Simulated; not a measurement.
# CaO: the cost of one run

Program: an electronic-structure code. Level of theory: reference: DFT, HSE06, plane waves, PAW. These are calculated values, not measurements.

**1. The starting structure**

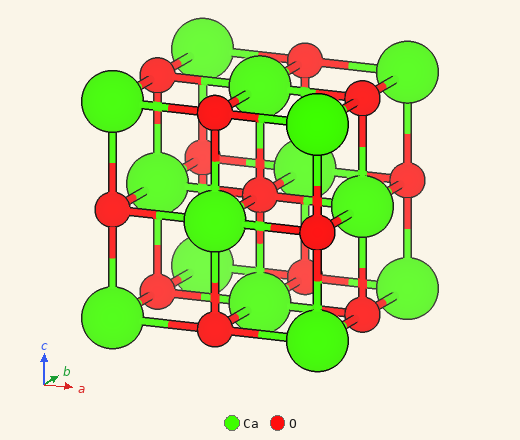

Start, viewed slightly off an axis; calcium green, oxygen red. Atoms on the faces are drawn again on the opposite ones. The cell drawn here is the conventional one.

As a file:

```
CELL_PARAMETERS angstrom
0.00000 2.39755 2.39755
2.39755 0.00000 2.39755
2.39755 2.39755 0.00000
ATOMIC_POSITIONS crystal
Ca 0.00000 0.00000 0.00000
O 0.50000 0.50000 0.50000
```

**2. The reference run**

input.yaml

```yaml
crystal:
  lattice:
    - [0.0, 2.3975501188, 2.3975501188]
    - [2.3975501188, 0.0, 2.3975501188]
    - [2.3975501188, 2.3975501188, 0.0]
  atoms:
    - { symbol: Ca, position: [0.0, 0.0, 0.0] }
    - { symbol: O, position: [0.5, 0.5, 0.5] }
kpoints:
  mp_grid: { grid: [4, 4, 4] }
hamiltonian:
  xc: hse06
scf:
  occupations: { method: fixed }
  n_extra_bands: 4
output:
  forces: true
  stress: true
  eigenvalues: true
```

The run is started by

```
$ dft run input.yaml --threads 4 --pin off --max-ram 3686MiB --backend cpu --events-out ev --progress --plain --runs-dir out
```

Q: Estimate wall time and peak memory on 4 threads of Arm Neoverse N1, shared host.

About 3.5 s, with a peak of 0.41 GiB.
